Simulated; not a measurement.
# Calculations on K16H

**1. Relaxation**

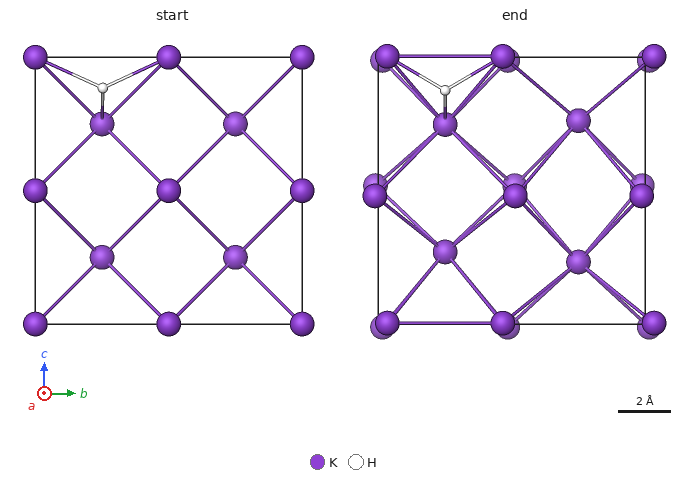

The structure of a defect cell of composition K₁₆H before (left) and after (right) a relaxation, at one scale.

A ball-and-stick model of the cell of the calculation, seen along the a axis.

It is an interstitial H in bcc K. The run was meant to prepare an end point of a later path (interstitial hop) calculation, from a guessed geometry; whether the relaxed structure still is that end point isn't judged here.

Level of theory: DFT PBEsol, scalar-relativistic, plane waves, PAW. Set-up: plane-wave cutoff 420 eV; k-point mesh 2 × 2 × 2; occupations gaussian; smearing width 0.15 eV; no spin polarisation; atoms relaxed in a fixed cell; force threshold 0.03 eV/Å; at most 60 steps.

Question: Describe what moved and what it gained.

Answer: The largest moves, 0.35 Å, are those of K atoms. Largest moves by element: K 0.35 Å, H 0.10 Å. The cell stays as it was. Near-neighbour distances that change, for instance: K–K 5.230 → 4.529 Å, K–K 4.529 → 4.168 Å, H–K 2.977 → 2.630 Å, H–K 2.907 → 2.630 Å. Among the angles between lasting bonds that change: K–H–K 130.5° → 119.0°. The energy falls by 0.168 eV per cell of the calculation in 5 geometry steps. Largest force component: 0.21 eV/Å at the start, 0.0035 eV/Å at the end. The run took 25 s on 4 threads of AMD EPYC 9R14 (Zen 4), on a shared host, peak memory 2.5 GiB.

**2. Relaxation**

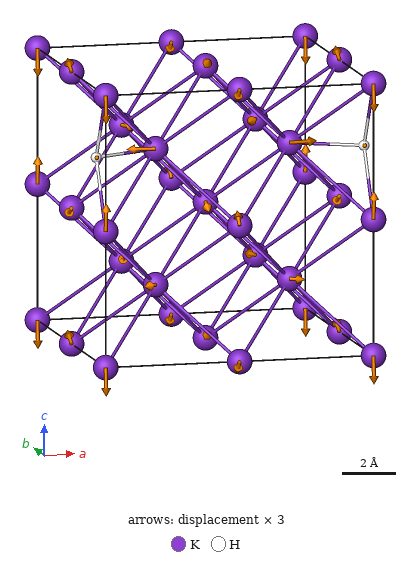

This is a relaxation of a defect cell of composition K16H. The starting structure is drawn; orange arrows show the displacements, 3 times their true length.

The picture is a ball-and-stick view of the cell of the calculation, seen slightly off an axis.

It is an interstitial H in bcc K. The run was meant to prepare an end point of a later path (interstitial hop) calculation, from a guessed geometry; whether the relaxed structure still is that end point isn't judged here.

Level of theory: DFT PBEsol, scalar-relativistic, plane waves, PAW. Set-up: plane-wave cutoff 420 eV; k-point mesh 2 × 2 × 2; occupations gaussian; smearing width 0.15 eV; no spin polarisation; atoms relaxed in a fixed cell; force threshold 0.03 eV/Å; at most 60 steps.

Atoms of which element are displaced furthest, and by how much?

Answer. Potassium: up to 0.37 Å, against 0.05 Å for hydrogen.

What happened in the run?

Answer. The energy falls by 0.166 eV per cell of the calculation in 5 accepted moves (6 points after the start). The largest force component goes from 0.21 to 0.021 eV/Å. 1 step only repeated the SCF at the same geometry. The largest moves, 0.37 Å, are those of K atoms. By element the largest moves are K 0.37 Å, H 0.05 Å. The lattice vectors keep their values. Among the contacts that change: K–K 5.230 → 4.489 Å, K–K 4.529 → 4.154 Å, H–K 2.946 → 2.610 Å, H–K 2.932 → 2.625 Å. Cost: 33 s on 4 threads of AMD EPYC 9R14 (Zen 4) (shared host), peak memory 2.5 GiB.

**3. Path**

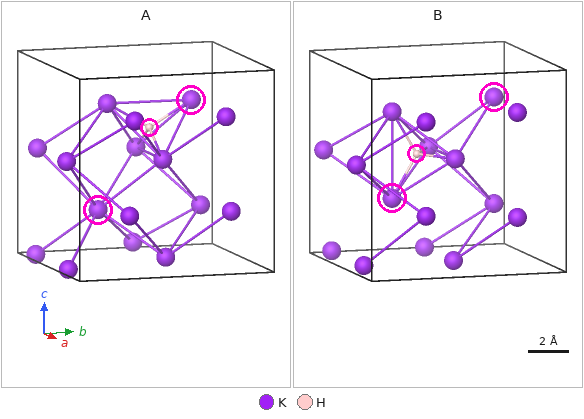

The two relaxed end points of a path for K with an interstitial H (17 atoms in the cell). The picture is a ball-and-stick view of the simulation cell (origin moved), seen slightly off an axis. The atoms that move most are ringed. Bonds to atoms that aren't drawn are left out.

Method: DFT PBEsol, scalar-relativistic, plane waves, PAW.

Input
```yaml
crystal:
  lattice:
    - [10.46, 0.0, 0.0]
    - [0.0, 10.46, 0.0]
    - [0.0, 0.0, 10.46]
  atoms:
    - { symbol: K, position: [-3.461e-05, 0.03355527, 0.00361686] }
    - { symbol: K, position: [0.49995819, 0.01549909, -0.01164996] }
    - { symbol: K, position: [-3.465e-05, 0.46651337, 0.00332764] }
    - { symbol: K, position: [-4.568e-05, -0.01306906, 0.48029314] }
    - { symbol: K, position: [0.26374105, 0.25015865, 0.27034176] }
    - { symbol: K, position: [0.49995836, 0.48485145, -0.01165993] }
    - { symbol: K, position: [0.49997089, -0.01081347, 0.51897692] }
    - { symbol: K, position: [0.73619084, 0.25015885, 0.27032554] }
    - { symbol: K, position: [-4.574e-05, 0.51339721, 0.48027305] }
    - { symbol: K, position: [0.26119504, 0.75018491, 0.2326178] }
    - { symbol: K, position: [0.21640687, 0.25029625, 0.74803352] }
    - { symbol: K, position: [0.49997086, 0.51118718, 0.51897668] }
    - { symbol: K, position: [0.73873248, 0.75018468, 0.23260549] }
    - { symbol: K, position: [0.78353466, 0.25029646, 0.74805694] }
    - { symbol: K, position: [0.23415135, 0.75021021, 0.76240047] }
    - { symbol: K, position: [0.76577729, 0.75020992, 0.76241181] }
    - { symbol: H, position: [-3.21e-05, 0.25015435, 0.87594437] }
basis:
  ecutwfc: 420.0
kpoints:
  mp_grid: { grid: [2, 2, 2] }
hamiltonian:
  xc: pbesol
scf:
  occupations: { method: gaussian, width: 0.15 }
  lower_state_search: "off"
neb:
  images: 7
  f_tol: 0.05
  initial_path: idpp
  max_iterations: 60
  final_atoms:
    - { symbol: K, position: [-3.492e-05, -0.00282323, -0.03541079] }
    - { symbol: K, position: [0.49975456, 0.01182758, -0.01690795] }
    - { symbol: K, position: [-6.11e-05, 0.52075326, 0.01364929] }
    - { symbol: K, position: [-3.695e-05, -0.00281694, 0.53543373] }
    - { symbol: K, position: [0.23297552, 0.23843719, 0.25001593] }
    - { symbol: K, position: [0.49984311, 0.48146701, 0.00975184] }
    - { symbol: K, position: [0.49975412, 0.01182603, 0.51696608] }
    - { symbol: K, position: [0.7667609, 0.23834945, 0.25001571] }
    - { symbol: K, position: [-6.22e-05, 0.5207462, 0.48642803] }
    - { symbol: K, position: [0.25868233, 0.76944063, 0.25002508] }
    - { symbol: K, position: [0.2143935, 0.2534586, 0.7500096] }
    - { symbol: K, position: [0.49984276, 0.48146846, 0.49030402] }
    - { symbol: K, position: [0.74105397, 0.76950908, 0.25002467] }
    - { symbol: K, position: [0.78546398, 0.25364354, 0.75000908] }
    - { symbol: K, position: [0.26326944, 0.7293689, 0.75003755] }
    - { symbol: K, position: [0.7366454, 0.72955232, 0.75003725] }
    - { symbol: H, position: [-0.00098672, 0.12462889, 0.75000345] }
  order_check: true
```

Launched with:
```bash
dft run input.yaml --threads 4 --pin off --max-ram 10240MiB --backend cpu --events-out ev --progress --plain --runs-dir out
```

### Predict the minimum-energy path and its barrier.

The barrier is about 0.064 eV in both directions, with image 4 at the top; the ends have nearly the same energy. The H atom travels furthest, 1.86 Å from end to end, along [0 −1 −1], on a path that bends up to 0.39 Å away from the straight line. At the highest image its nearest neighbour (K) is 2.70 Å away, against 2.63 Å at the start, and the surrounding atoms stand up to 0.57 Å off the mean of their end positions. The band converged in 8 iterations, with a climbing image at the top.

Energies of the converged images:

| image | path (Å) | E (eV) |
| --- | --- | --- |
| 0 | 0.00 | 0.000 |
| 1 | 0.46 | 0.007 |
| 2 | 0.91 | 0.026 |
| 3 | 1.37 | 0.051 |
| 4 | 1.82 | 0.064 |
| 5 | 2.28 | 0.051 |
| 6 | 2.74 | 0.025 |
| 7 | 3.20 | 0.007 |
| 8 | 3.65 | 0.001 |

The geometry at the top of the path:

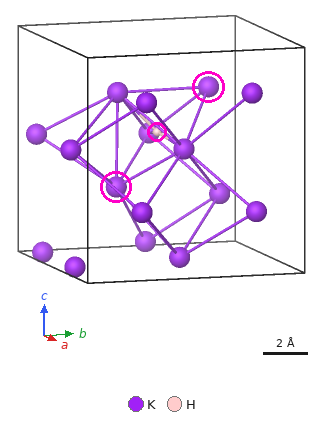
